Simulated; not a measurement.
# Is AgGeMo in the AlB2 type a stable metal?

Question: is the lattice of AgGeMo in the AlB2 type stable, and if so, what are its coupling constant and resistivity?

Method: DFT PBE, scalar-relativistic, plane waves, PAW; PAW set soft_1.

The structure was built from a prototype and need not be the compound's stable phase.

## 1. The starting structure

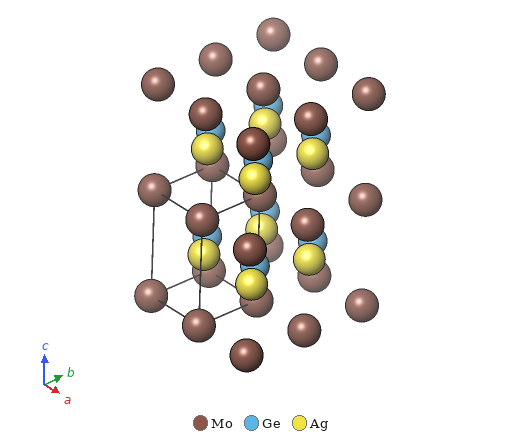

Start, viewed slightly off an axis; molybdenum brown, germanium blue, silver yellow. 2×2×2 cells are drawn. Some periodic images of atoms are drawn too.

Structure file:

```cif
data_structure
_symmetry_space_group_name_H-M 'P-6m2'
_symmetry_Int_Tables_number 187
_cell_length_a 3.9333
_cell_length_b 3.9333
_cell_length_c 4.1299
_cell_angle_alpha 90.000
_cell_angle_beta 90.000
_cell_angle_gamma 120.000
_cell_volume 55.33
loop_
_atom_site_label
_atom_site_type_symbol
_atom_site_symmetry_multiplicity
_atom_site_Wyckoff_symbol
_atom_site_fract_x
_atom_site_fract_y
_atom_site_fract_z
_atom_site_occupancy
Mo1 Mo 1 a 0.00000 0.00000 0.00000 1
Ge1 Ge 1 d 0.33333 0.66667 0.50000 1
Ag1 Ag 1 f 0.66667 0.33333 0.50000 1
```

## 2. Relaxation

Lattice constant and positions set the bands and the force constants, so the cell is relaxed first.

Contents of input.yaml:

```yaml
crystal:
  lattice:
    - [3.93327, 0.0, 0.0]
    - [-1.96663, 3.40631, 0.0]
    - [0.0, 0.0, 4.12993]
  atoms:
    - { symbol: Mo, position: [0.0, 0.0, 0.0] }
    - { symbol: Ge, position: [0.33333333, 0.66666667, 0.5] }
    - { symbol: Ag, position: [0.66666667, 0.33333333, 0.5] }
kpoints:
  mp_grid: { grid: [9, 9, 8] }
hamiltonian:
  xc: pbe
  pseudopotentials: { kind: paw, paw: { folder: soft_1 } }
scf:
  occupations: { method: gaussian, width: 0.1 }
output:
  forces: true
  stress: true
  eigenvalues: true
relax:
  adjacent_minimum: "off"
  f_tol: 0.005
  max_steps: 80
  cell: { stress_tol: 0.05 }
```

Run with:

```
dft run input.yaml --threads 4 --pin off --max-ram 12288MiB --backend cpu --events-out ev --progress --plain --runs-dir out
```

Numbers of over 12 decimals in the logs are rounded to 6 here.

The program printed:

```text
Engine: dft, aarch64-unknown-linux-gnu
Pseudopotentials: kind: paw
Pseudopotential: Mo, paw, valence charge 14, recommended cutoff 420 eV (normal), soft_1/Mo.paw
Pseudopotential: Ge, paw, valence charge 14, recommended cutoff 420 eV (normal), soft_1/Ge.paw
Pseudopotential: Ag, paw, valence charge 19, recommended cutoff 420 eV (normal), soft_1/Ag.paw
Functional definition: PBE
  parameter kappa = 0.804
  parameter beta = 0.066725
  exchange = pbe_x(kappa = kappa, mu = beta*pi^2/3)
  correlation = pbe_c(beta = beta)
Crystal: 3 atoms, lattice volume = 55.333 Å³
Basis set: ecut = 420 eV, 1105 PW (Γ), exchange–correlation on 54×54×60 points (8 copies of the dense FFT grid, shifted against one another)
Bands: 29, of which v1, the nominal top of the filled ones, is band 24 counted from 1 (23 counted from 0)
Symmetry: 12 space group operations
Space group: P-6m2 (ITA 187), of the structure as read, at distance tolerance 3.8e-5 Å
k-points: 60 of 648 (time reversal used)
Non-local potential: Mo, projectors of the file, l = 0: 3, l = 1: 2, l = 2: 2, l = 3: 1
Non-local potential: Ge, projectors of the file, l = 0: 2, l = 1: 2, l = 2: 3, l = 3: 1
Non-local potential: Ag, projectors of the file, l = 0: 3, l = 1: 2, l = 2: 2, l = 3: 1
PAW form: soft (Blöchl's): semilocal exchange-correlation on the pseudo side does not see the compensation charge
PAW one-centre angular grid: Mo, 590 points (default); XC on 64 Gauss nodes
PAW one-centre angular grid: Ge, 590 points (default); XC on 64 Gauss nodes
PAW one-centre angular grid: Ag, 590 points (default); XC on 64 Gauss nodes
Initial density: superposition of atomic densities (chi_scale 0.1, normalization cell, long waves kept (reshape's long-wave potential 0.00 eV rms))
Initial wavefunctions: pseudopotential atomic-orbital guess
Functional: x = pbe(κ = 0.804, μ = 0.219515), c = pbe(β = 0.066725)
SCF iter   1: F=—  HF=-16840.253627 eV  |F-HF|=—  |Δ(HF+E_count)|=         —  Δρ=9.73e-2  dr2=9.13e0  ethr=3.10e-3  ⟨swp⟩=5.6  Hψ=6256  notcnv=0
preconditioner: auto → Kerker (q_TF=auto, 2.655 Å⁻¹)  [metal: Δε(μ)=0.020 eV  Ē_g=14.490 eV  σ=0.100 eV  W_gap=0.11  n_scr=20 (ndim 8)  ℏωp=27.8 eV  f_vac=0.000  D(μ)=3.88/eV (n_scr^D=52)]
SCF iter   2: F=—  HF=-16838.423516 eV  |F-HF|=—  |Δ(HF+E_count)|=    1.83e0  Δρ=3.29e-2  dr2=7.41e-1  ethr=3.10e-3  ⟨swp⟩=2.8  Hψ=3705  notcnv=0  defer=28
SCF iter   3: F=—  HF=-16838.281102 eV  |F-HF|=—  |Δ(HF+E_count)|=   1.42e-1  Δρ=1.34e-2  dr2=6.76e-2  ethr=1.58e-3  ⟨swp⟩=2.7  Hψ=2822  notcnv=0  defer=29
SCF iter   4: F=—  HF=-16838.285828 eV  |F-HF|=—  |Δ(HF+E_count)|=   4.73e-3  Δρ=4.03e-3  dr2=8.24e-3  ethr=1.44e-4  ⟨swp⟩=2.1  Hψ=3152  notcnv=0  defer=29
SCF iter   5: F=—  HF=-16838.280557 eV  |F-HF|=—  |Δ(HF+E_count)|=   5.27e-3  Δρ=1.64e-3  dr2=1.74e-3  ethr=1.75e-5  ⟨swp⟩=2.2  Hψ=2609  notcnv=0  defer=25
SCF iter   6: F=—  HF=-16838.280734 eV  |F-HF|=—  |Δ(HF+E_count)|=   1.76e-4  Δρ=9.64e-4  dr2=1.06e-3  ethr=3.70e-6  ⟨swp⟩=2.0  Hψ=2841  notcnv=0  defer=25
SCF iter   7: F=—  HF=-16838.280608 eV  |F-HF|=—  |Δ(HF+E_count)|=   1.25e-4  Δρ=3.85e-4  dr2=1.79e-4  ethr=2.27e-6  ⟨swp⟩=1.4  Hψ=1737  notcnv=0  defer=25
SCF iter   8: F=—  HF=-16838.280583 eV  |F-HF|=—  |Δ(HF+E_count)|=   2.58e-5  Δρ=5.97e-5  dr2=4.44e-6  ethr=3.82e-7  ⟨swp⟩=2.0  Hψ=1892  notcnv=0  defer=25
SCF iter   9: F=—  HF=-16838.280568 eV  |F-HF|=—  |Δ(HF+E_count)|=   1.45e-5  Δρ=1.71e-5  dr2=2.51e-7  ethr=9.44e-9  ⟨swp⟩=2.6  Hψ=2614  notcnv=0  defer=25
SCF iter  10: F=-16838.280568 eV  HF=-16838.280568 eV  |F-HF|=8.40e-9  |Δ(HF+E_count)|=   3.07e-8  Δρ=3.75e-6  dr2=1.12e-8  ethr=2.13e-10  ⟨swp⟩=6.6  Hψ=6033  notcnv=0
the search or the solves at the SCF's close seem to have found levels that the self-consistency loop had missed (the run counts 1). By its estimate they hold under 1e-12 electrons; where the run keeps them, the occupations were computed again with them
SCF 1 converged in 10 iterations: F = -16838.280568 eV  dr2 = 1.12e-8
  greatest PAW one-centre occupation: 1.002 electrons in one spin orbital (limit 2), on the Ag atom at site 2 (counted from 0), in its partial waves of l = 0
relax step   1: F+E_penalty+E_count = -16838.28056809 eV  Δ(F+E_penalty+E_count) = +0.000e0 eV  max|allowed force component| = 2.097e-16 eV/Å  Δτ_max = 0.0000 Å  P = +1.622 GPa  Ω = 55.333 Å³  (10 SCF iters, dr2 threshold 1.00e-7 eV, accepted)
Crystal: 3 atoms, lattice volume = 54.611 Å³
Basis set: ecut = 420 eV, 1081 PW (Γ), exchange–correlation on 54×54×60 points (8 copies of the dense FFT grid, shifted against one another)
Initial density: handed on by an earlier stage of this run
Initial wavefunctions: those handed on with the density
iter 1 solved again at ethr=1.84e-5 eV; its pass at ethr=3.10e-3 eV (dr2=8.66e-3 eV) is discarded
SCF iter   1: F=—  HF=-16838.768125 eV  |F-HF|=—  |Δ(HF+E_count)|=         —  Δρ=5.03e-3  dr2=7.90e-3  ethr=1.84e-5  ⟨swp⟩=2.0  Hψ=9528  notcnv=0
preconditioner: auto → Kerker (q_TF=auto, 2.661 Å⁻¹)  [metal: Δε(μ)=0.020 eV  Ē_g=13.954 eV  σ=0.100 eV  W_gap=0.11  n_scr=20 (ndim 8)  ℏωp=28.0 eV  f_vac=0.000  D(μ)=3.35/eV (n_scr^D=28)]
SCF iter   2: F=—  HF=-16838.767459 eV  |F-HF|=—  |Δ(HF+E_count)|=   6.66e-4  Δρ=2.83e-3  dr2=2.46e-3  ethr=1.68e-5  ⟨swp⟩=1.0  Hψ=1740  notcnv=0
SCF iter   3: F=—  HF=-16838.767488 eV  |F-HF|=—  |Δ(HF+E_count)|=   2.90e-5  Δρ=6.70e-4  dr2=2.42e-4  ethr=5.23e-6  ⟨swp⟩=2.0  Hψ=2040  notcnv=0
SCF iter   4: F=—  HF=-16838.767392 eV  |F-HF|=—  |Δ(HF+E_count)|=   9.56e-5  Δρ=1.80e-4  dr2=1.61e-5  ethr=5.15e-7  ⟨swp⟩=2.0  Hψ=2579  notcnv=0
SCF iter   5: F=—  HF=-16838.767390 eV  |F-HF|=—  |Δ(HF+E_count)|=   2.11e-6  Δρ=8.39e-5  dr2=2.65e-6  ethr=3.42e-8  ⟨swp⟩=2.0  Hψ=2560  notcnv=0
SCF iter   6: F=-16838.767390 eV  HF=-16838.767390 eV  |F-HF|=3.26e-8  |Δ(HF+E_count)|=   2.85e-7  Δρ=1.61e-5  dr2=1.24e-7  ethr=6.38e-10  ⟨swp⟩=3.0  Hψ=7377  notcnv=0
SCF 2 converged in 6 iterations: F = -16838.767390 eV  dr2 = 1.24e-7
relax step   2: F+E_penalty+E_count = -16838.76739025 eV  Δ(F+E_penalty+E_count) = -4.868e-1 eV  max|allowed force component| = 9.869e-17 eV/Å  Δτ_max = 0.0000 Å  P = -0.558 GPa  Ω = 54.611 Å³  energy of the carried Pulay correction = +1.301e-4 eV  (6 SCF iters, dr2 threshold 3.00e-7 eV, accepted)
Crystal: 3 atoms, lattice volume = 53.246 Å³
Basis set: ecut = 420 eV, 1009 PW (Γ), exchange–correlation on 54×54×60 points (8 copies of the dense FFT grid, shifted against one another)
iter 1 solved again at ethr=1.38e-5 eV; its pass at ethr=3.10e-3 eV (dr2=6.47e-3 eV) is discarded
[...]
relax step   7: F+E_penalty+E_count = -16840.29445242 eV  Δ(F+E_penalty+E_count) = -2.535e-1 eV  max|allowed force component| = 1.388e-16 eV/Å  Δτ_max = 0.0000 Å  P = +2.624 GPa  Ω = 47.881 Å³  energy of the carried Pulay correction = +2.511e-3 eV  (7 SCF iters, dr2 threshold 3.00e-7 eV, accepted)
relax step   8: F+E_penalty+E_count = -16840.43599896 eV  Δ(F+E_penalty+E_count) = -1.415e-1 eV  max|allowed force component| = 9.252e-17 eV/Å  Δτ_max = 0.0000 Å  P = +3.664 GPa  Ω = 47.313 Å³  energy of the carried Pulay correction = +2.598e-3 eV  (6 SCF iters, dr2 threshold 3.00e-7 eV, accepted)
relax step   9: F+E_penalty+E_count = -16840.44820692 eV  Δ(F+E_penalty+E_count) = -1.221e-2 eV  max|allowed force component| = 8.172e-17 eV/Å  Δτ_max = 0.0000 Å  P = -0.072 GPa  Ω = 48.346 Å³  energy of the carried Pulay correction = +2.067e-3 eV  (6 SCF iters, dr2 threshold 3.00e-7 eV, accepted)
relax step  10: F+E_penalty+E_count = -16840.44828634 eV  Δ(F+E_penalty+E_count) = -7.942e-5 eV  max|allowed force component| = 4.009e-17 eV/Å  Δτ_max = 0.0000 Å  P = -0.008 GPa  Ω = 48.325 Å³  energy of the carried Pulay correction = +2.081e-3 eV  (6 SCF iters, dr2 threshold 9.06e-8 eV, accepted)
relax step  11: F+E_penalty+E_count = -16840.46007831 eV  Δ(F+E_penalty+E_count) = -1.179e-2 eV  max|allowed force component| = 2.313e-17 eV/Å  Δτ_max = 0.0000 Å  P = +0.381 GPa  Ω = 48.325 Å³  stress off target by 5.79e-1 GPa  SCF on the basis re-selected at this cell (its energy is not comparable with the rows above)  (7 SCF iters)
relax step  12: F+E_penalty+E_count = -16840.46035683 eV  Δ(F+E_penalty+E_count) = -2.785e-4 eV  max|allowed force component| = 2.776e-17 eV/Å  Δτ_max = 0.0000 Å  P = +0.025 GPa  Ω = 48.442 Å³  energy of the carried Pulay correction = -5.536e-5 eV  (6 SCF iters, dr2 threshold 3.00e-7 eV, accepted)
relax step  13: F+E_penalty+E_count = -16840.46035625 eV  Δ(F+E_penalty+E_count) = +5.788e-7 eV  max|allowed force component| = 1.172e-16 eV/Å  Δτ_max = 0.0000 Å  P = +0.000 GPa  Ω = 48.451 Å³  energy of the carried Pulay correction = -5.978e-5 eV  (6 SCF iters, dr2 threshold 6.51e-9 eV, accepted)
Basis set: ecut = 420 eV, 939 PW (Γ), exchange–correlation on 64×64×40 points (8 copies of the dense FFT grid, shifted against one another)
iter 1 solved again at ethr=1.06e-8 eV; its pass at ethr=3.10e-3 eV (dr2=4.96e-6 eV) is discarded
SCF iter   1: F=—  HF=-16840.460403 eV  |F-HF|=—  |Δ(HF+E_count)|=         —  Δρ=6.52e-5  dr2=4.57e-8  ethr=1.06e-8  ⟨swp⟩=3.3  Hψ=10738  notcnv=0
SCF iter   2: F=—  HF=-16840.460409 eV  |F-HF|=—  |Δ(HF+E_count)|=   6.28e-6  Δρ=3.26e-5  dr2=1.14e-8  ethr=9.73e-11  ⟨swp⟩=2.5  Hψ=2857  notcnv=0
SCF iter   3: F=—  HF=-16840.460411 eV  |F-HF|=—  |Δ(HF+E_count)|=   1.41e-6  Δρ=2.13e-6  dr2=8.75e-10  ethr=2.42e-11  ⟨swp⟩=1.1  Hψ=1755  notcnv=0
iter 4 did not close the SCF: its close was put off for the readings that it lacked (scf_convergence_deferred on its scf_iter line)
SCF iter   4: F=-16840.460411 eV  HF=-16840.460411 eV  |F-HF|=7.28e-12  |Δ(HF+E_count)|=   3.02e-9  Δρ=1.59e-7  dr2=6.55e-12  ethr=1.86e-12  ⟨swp⟩=2.0  Hψ=2881  notcnv=0
iter 5 did not close the SCF: its close was put off for the readings that it lacked (scf_convergence_deferred on its scf_iter line)
SCF iter   5: F=-16840.460411 eV  HF=-16840.460411 eV  |F-HF|=0.00e0  |Δ(HF+E_count)|=  1.09e-11  Δρ=5.87e-8  dr2=6.59e-13  ethr=1.00e-12  ⟨swp⟩=1.0  Hψ=1740  notcnv=0
iter 6 did not close the SCF: its close was put off for the readings that it lacked (scf_convergence_deferred on its scf_iter line)
SCF iter   6: F=-16840.460411 eV  HF=-16840.460411 eV  |F-HF|=3.64e-12  |Δ(HF+E_count)|=    0.00e0  Δρ=1.06e-8  dr2=4.93e-14  ethr=1.00e-12  ⟨swp⟩=1.0  Hψ=1740  notcnv=0
iter 7 did not close the SCF: its close was put off for the readings that it lacked (scf_convergence_deferred on its scf_iter line)
SCF iter   7: F=-16840.460411 eV  HF=-16840.460411 eV  |F-HF|=0.00e0  |Δ(HF+E_count)|=    0.00e0  Δρ=3.22e-9  dr2=1.91e-15  ethr=1.00e-12  ⟨swp⟩=1.0  Hψ=1740  notcnv=0
SCF iter   8: F=-16840.460411 eV  HF=-16840.460411 eV  |F-HF|=0.00e0  |Δ(HF+E_count)|=  3.64e-12  Δρ=1.02e-9  dr2=2.64e-16  ethr=1.00e-12  ⟨swp⟩=2.0  Hψ=4682  notcnv=0
SCF 14 converged in 8 iterations: F = -16840.460411 eV  dr2 = 2.64e-16
relax step  14: F+E_penalty+E_count = -16840.46041069 eV  Δ(F+E_penalty+E_count) = -5.444e-5 eV  max|allowed force component| = 1.126e-16 eV/Å  Δτ_max = 0.0000 Å  P = -0.000 GPa  Ω = 48.451 Å³  stress off target by 8.69e-4 GPa  SCF on the basis re-selected at this cell (its energy is not comparable with the rows above)  (8 SCF iters)
basis re-selected at this cell: Δ(F+E_penalty+E_count) = -5.444e-5 eV, ΔP = -0.000 GPa vs the last step (what re-selecting the basis moved, of the pressure what is left beyond the Pulay correction that the steps carried, after the strain that the cell walked since its last selection, with what the two solves' SCF thresholds leave and, on support functions, any second-order correction that the steps lacked; it is no measure of the basis error at this ecutwfc). The dense FFT grid was sized anew with the basis: this SCF ran on 32×32×20 points, the steps before it on 30×30×20, so part of this shift can come from that change (see relax.cell in the input reference). [rest of the remark cut]
SCF converged after 8 iterations
Free energy (F): -16840.460411 eV
Harris-Foulkes:  -16840.460411 eV  (|F-HF|=0.00e0)
Internal energy: -16840.448715 eV  (E = F + TS)
E sigma→0 (E₀):  -16840.454563 eV
Entropy (-TS):   -0.011695 eV (-3.898 meV/atom)
Fermi energy:    17.677661 eV
--- Per-component energies (eV) ---
  E_band       = -371.830638
  E_kinetic    = 980.886743
  E_local      = -4737.005526  (includes V_loc(G=0)·N_el)
  E_nonlocal   = 399.971147
  E_hartree    = 2210.584181
  E_xc         = -406.613216
  E_vxc        = -485.951849  (∫ρ·V_xc dr)
  E_paw        = -9180.649259  (= ΣΔE_a)
  E_vpaw       = -950.899969  (= ΣTr[D̂ρ^β])
  E_aug_tail   = 0.000455  (compensation charges beyond the density's cutoff)
  E_ewald      = -6107.623239
  E_smearing   = -0.011695  (= −TS)
  E_closure    = -0.000000  (closes the sum)
  Σ components = -16840.460411   (vs F -16840.460411, Δ=0.00e0)
--- Forces (eV/Å), atoms counted from 1 ---
  atom   1  Mo    -0.00000000    -0.00000000     0.00000000
  atom   2  Ge    -0.00000000    -0.00000000     0.00000000
  atom   3  Ag    -0.00000000    -0.00000000    -0.00000000
  max |Σ_I F_I| component: 4.39e-16 eV/Å
--- Stress (GPa, compression-positive) ---
        0.000074       0.000000      -0.000000
        0.000000       0.000074      -0.000000
        0.000000      -0.000000      -0.000869
  P = ⅓ Tr σ = -0.0002 GPa (-0.002 kbar)
--- Band table (eV; the first three rows and the last of 60) ---
  k-point 0: bands = [... 20 lower, 14.5088, 14.5526, 17.3579, 19.2248, 19.2248, 20.3692, 20.3692, 22.3574, ... 1 higher]
  k-point 1: bands = [... 20 lower, 14.9341, 15.1349, 17.5285, 18.1839, 18.1839, 21.3430, 21.3430, 21.9639, ... 1 higher]
  k-point 2: bands = [... 20 lower, 15.8277, 16.2914, 17.0221, 17.0221, 17.9318, 19.4331, 21.4550, 21.4550, ... 1 higher]
  k-point 59: bands = [... 20 lower, 15.2017, 16.2748, 16.5028, 17.9676, 18.7726, 19.2005, 19.3043, 21.1115, ... 1 higher]
--- Relaxed structure (12 steps of the walk, 12 accepted, 2 SCFs on fresh bases) ---
  F+E_penalty+E_count = -16840.46041069 eV   max|allowed force component| = 1.126e-16 eV/Å   (the final SCF, on the basis selected at the relaxed cell)
  cell:  # Å, volume = 48.4513 Å³
    - [4.492186, -3.296958549656821e-6, 0]
    - [-2.246090, 3.890349, -1.1761286535768196e-17]
    - [0, -1.4259787604419325e-17, 2.772423]
  atoms:
    - { symbol: Mo, position: [0, 0, 0] }
    - { symbol: Ge, position: [0.333333, 0.666667, 0.500000] }
    - { symbol: Ag, position: [0.666667, 0.333333, 0.500000] }
```

Elapsed: 39 s, on 4 threads of Arm Neoverse V2, shared host; peak memory 0.46 GiB.

Relaxation path:

```csv
step,energy less that of the first step (eV),largest force component (eV/Å),pressure (GPa),volume (Å³)
1,0.0000,0.0000,1.62,55.33
2,-0.4868,0.0000,-0.56,54.61
3,-0.8729,0.0000,-0.68,53.25
4,-1.2080,0.0000,-0.46,51.85
5,-1.4891,0.0000,0.32,50.41
6,-1.7604,0.0000,-2.15,50.13
7,-2.0139,0.0000,2.62,47.88
8,-2.1554,0.0000,3.66,47.31
9,-2.1676,0.0000,-0.07,48.35
10,-2.1677,0.0000,-0.01,48.32
11*,-2.1795,0.0000,0.38,48.32
12,-2.1798,0.0000,0.03,48.44
13,-2.1798,0.0000,0.00,48.45
14*,-2.1798,0.0000,0.00,48.45
```

Relaxation steps marked * repeat the geometry before them on a plane-wave basis chosen anew for their cell, so energy and pressure can jump there.

Forces are held to the 12 operations that the run works with; a distortion that breaks them can't arise in this run.

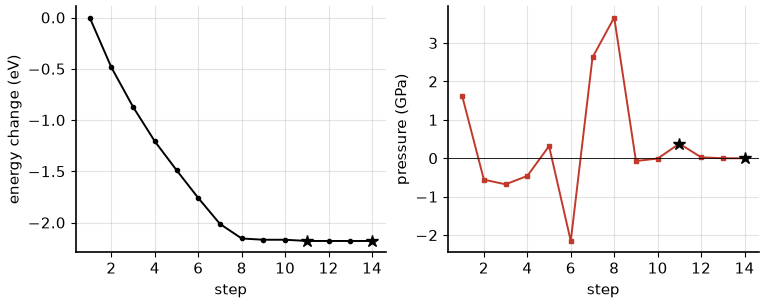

Energy and pressure along the relaxation. Stars mark steps on a basis chosen anew.

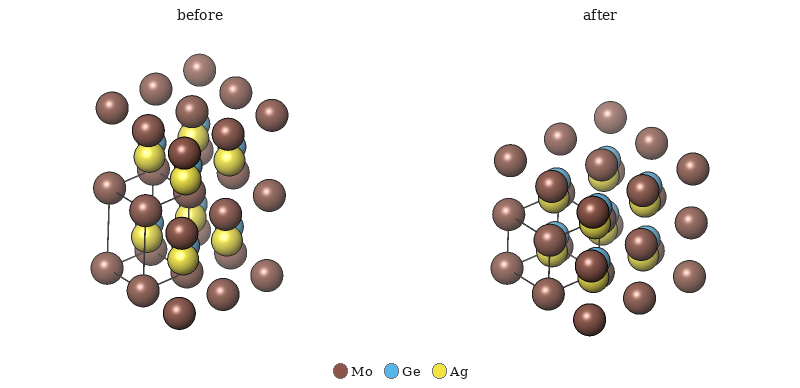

Before and after, at one scale.

```csv
cell as run,before,after,change
a (Å),3.933,4.492,+14.2 %
b (Å),3.933,4.492,+14.2 %
c (Å),4.130,2.772,-32.9 %
volume (Å³/atom),18.44,16.15,-12.4 %
```

Final coordinates:

```xyz
3
Lattice="4.4922 0.0000 0.0000 -2.2461 3.8903 0.0000 0.0000 0.0000 2.7724" Properties=species:S:1:pos:R:3 pbc="T T T"
Mo    0.0000    0.0000    0.0000
Ge    0.0000    2.5936    1.3862
Ag    2.2461    1.2968    1.3862
```

This step gave:

- pressure: -2.40e-4 GPa
- volume per atom: 16.15 Å³/atom
- metallic on mesh: yes
- gap on the k-mesh: 0 eV

The largest force is now zero by symmetry and the largest stress component 8.7e-4 GPa.

## 3. Relaxation

The relaxation is repeated from the new cell as a check.

input.yaml, the sections that differ from step 2:

```yaml
crystal:
  lattice:
    - [4.4921862984, -3.297e-06, 0.0]
    - [-2.246090294, 3.8903491015, 0.0]
    - [0.0, 0.0, 2.7724226896]
  atoms:
    - { symbol: Mo, position: [0.0, 0.0, 0.0] }
    - { symbol: Ge, position: [0.3333333333, 0.6666666667, 0.5] }
    - { symbol: Ag, position: [0.6666666667, 0.3333333333, 0.5] }
kpoints:
  mp_grid: { grid: [9, 9, 10] }
# hamiltonian, scf, output, relax: as in step 2
```

The program printed:

```text
[the first part of the log is left out]
  E_vxc        = -485.941542  (∫ρ·V_xc dr)
  E_paw        = -9180.686929  (= ΣΔE_a)
  E_vpaw       = -950.961594  (= ΣTr[D̂ρ^β])
  E_aug_tail   = 0.000459  (compensation charges beyond the density's cutoff)
  E_ewald      = -6108.408679
  E_smearing   = -0.011817  (= −TS)
  E_closure    = 0.000000  (closes the sum)
  Σ components = -16840.455813   (vs F -16840.455813, Δ=0.00e0)
[...]
--- Stress (GPa, compression-positive) ---
        0.048174      -0.000000      -0.000000
       -0.000000       0.048174       0.000000
       -0.000000       0.000000       0.041199
  P = ⅓ Tr σ = 0.0458 GPa (0.458 kbar)
--- Band table (eV; the first three rows and the last of 72) ---
[...]
--- Relaxed structure (3 steps of the walk, 3 accepted, 1 SCFs on fresh bases) ---
[...]
cell:  # Å, volume = 48.4299 Å³
    - [4.488713, -3.294401213474999e-6, 0]
    - [-2.244354, 3.887341, 0]
    - [0, 0, 2.775488]
  atoms:
    - { symbol: Mo, position: [0, 0, 0] }
    - { symbol: Ge, position: [0.333333, 0.666667, 0.5] }
    - { symbol: Ag, position: [0.666667, 0.333333, 0.5] }
```

The job ended after 9.7 s (4 threads; peak memory 0.47 GiB).

The steps of the relaxation:

| step | energy less that of the first step (eV) | largest force component (eV/Å) | pressure (GPa) | volume (Å³) |
| --- | --- | --- | --- | --- |
| 1 | 0.0000 | 0.0000 | -0.01 | 48.45 |
| 2 | -0.0001 | 0.0000 | -0.06 | 48.46 |
| 3 | -0.0001 | 0.0000 | 0.05 | 48.43 |
| 4 | -0.0001 | 0.0000 | 0.05 | 48.43 |

The log counts 1 steps on a newly chosen plane-wave basis, not all of them marked here; energy and pressure can jump at such steps.

| conventional cell, symmetrised | before | after | change |
| --- | --- | --- | --- |
| a (Å) | 4.492 | 4.489 | -0.1 % |
| b (Å) | 4.492 | 4.489 | -0.1 % |
| c (Å) | 2.772 | 2.775 | +0.1 % |
| volume (Å³/atom) | 16.15 | 16.14 | -0.0 % |

The relaxed structure:

```cif
data_structure
_symmetry_space_group_name_H-M 'P 1'
_symmetry_Int_Tables_number 1
_cell_length_a 4.4887
_cell_length_b 4.4887
_cell_length_c 2.7755
_cell_angle_alpha 90.000
_cell_angle_beta 90.000
_cell_angle_gamma 120.000
_cell_volume 48.43
loop_
_atom_site_label
_atom_site_type_symbol
_atom_site_fract_x
_atom_site_fract_y
_atom_site_fract_z
_atom_site_occupancy
Mo1 Mo 0.00000 0.00000 0.00000 1
Ge2 Ge 0.33333 0.66667 0.50000 1
Ag3 Ag 0.66667 0.33333 0.50000 1
```

Numbers from this step:

* pressure: 0.04585 GPa
* volume per atom: 16.14 Å³/atom

The largest force is now zero by symmetry and the largest stress component 0.048 GPa.

(Continued in part 2 of 3.)

[Logs are printed without paths, hosts, clocks, repeated set-up lines and the standing remarks that a program may print on its own settings, such as how far it seeks lower states.]

[Hosts, paths, dates, database ids (printed as entryN), source tags and the programs' standing remarks are cut or masked in the printed files.]
